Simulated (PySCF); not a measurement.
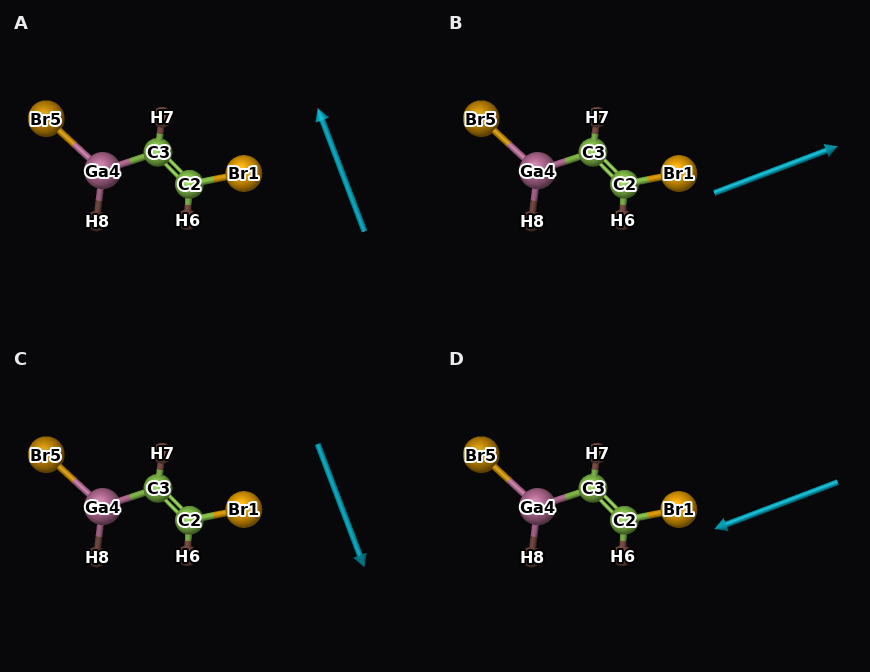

The same molecule four times, each with an arrow. The computed structure is the end point of a GFN2-xTB optimisation. No frequency run is at hand to confirm it as a minimum. Level of theory: PBE0/pcSseg-1, gas phase (PySCF 2.14.0).

> Which arrow points along the dipole moment, from the negative to the positive end?

C. The dipole moment is 1.01 D; it points from the side of Br5 to the side of H6 (the outermost atoms at the two ends).

The geometry is semi-empirical. Around Br, Ga such bond lengths and angles can be off by a tenth of an ångström or more and by several degrees, and values that hang on the shape move with them.

The PBE0/pcSseg-1 NMR shielding run behind this (8 atoms in its input) needed 34 s (wall time) on one thread of Arm Neoverse V1, with a peak memory of 0.75 GiB. The host was shared with other jobs, which can slow a run.
